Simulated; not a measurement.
# H$_{7}$NOSi$_{3}$ (SMILES N[SiH]1[SiH2]O[SiH2]1): what the fields show

```xyz
12

N    -2.1583    0.6425    0.4049
Si   -0.6476   -0.1799    0.6520
Si    1.5342    0.7492    0.4266
O     1.8452   -0.3661   -0.8156
Si    0.4406   -1.2440   -1.1631
H    -2.6638    0.9905    1.2112
H    -2.2677    1.2687   -0.3839
H    -0.8243   -1.0057    1.8802
H     1.6483    2.1504   -0.0754
H     2.5300    0.5843    1.5244
H     0.7070   -2.7082   -1.0952
H    -0.0667   -0.9368   -2.5320
```

Theory: RKS B3LYP-D4/6-31G* in the program.

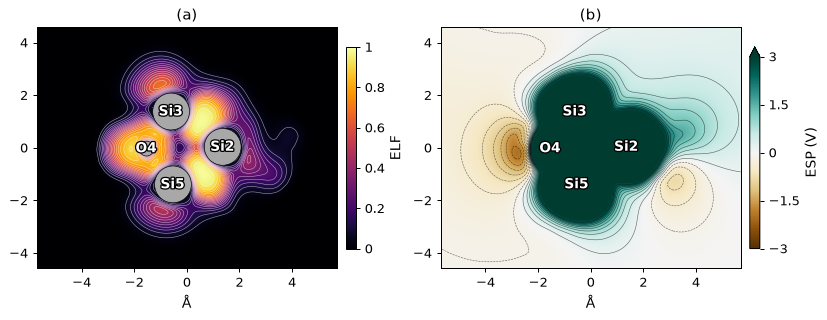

Figure 1. (a) ELF; (b) molecular electrostatic potential on the plane of atoms Si2, Si5 and O4. Grey discs cover the atomic cores in the ELF map.

Q: What does the map show?

A:
- The section cuts through Si and O sites.
- Si–O (1.69 Å): the ELF peaks at about 0.85 between the atoms, as expected for a polar covalent bond.
- Si–Si (2.37 Å): the ELF peaks at about 1 between the atoms, as expected for a shared electron pair.
- The ELF also peaks beside O4, away from the bonds: lone-pair regions.
- In this plane, outside the dense part of the molecule, the potential is most negative (−2.0 V) near O4.

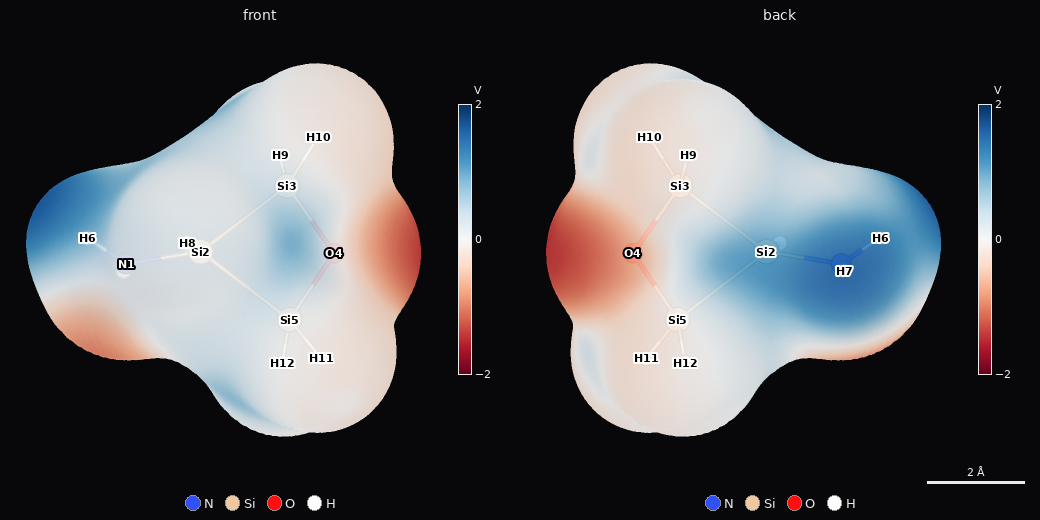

Figure 2. The molecular electrostatic potential painted on the density surface at 0.001 e/bohr³, seen from the front and from behind; the colour scale runs from red (negative) to blue (positive).

Q: Describe the electrostatic potential map.

A: The most negative region (about −1.4 V, or −32 kcal/mol for a unit charge) lies over O4, the most positive (about +1.6 V, or +37 kcal/mol for a unit charge) over H6 and H7. O4 is a likely acceptor of a hydrogen bond.

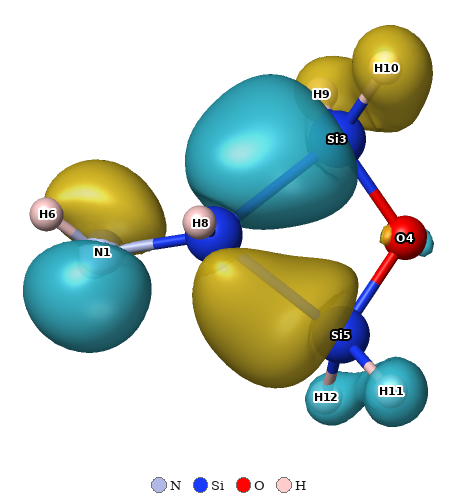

Figure 3. The HOMO at ±0.1 Å⁻³ᐟ² (yellow and cyan are the two phases), seen across its widest extent.

Q: Describe this orbital and give its energy.

A: It lies mainly on N1 (about 25 %), Si3 (about 20 %), Si2 (about 20 %) and Si5 (about 15 %). Its energy is −6.24 eV.

A run of the B3LYP-D4/6-31G* relaxation behind this (12 atoms in its input) took 44 s on 2 threads of Arm Neoverse V2, with a peak memory of 0.23 GiB. Command: `dft run input.yaml --threads 2 --pin off --max-ram 3072MiB --backend cpu --events-out ev --progress --plain --runs-dir out`. The host was shared with other jobs. The program was a development build.
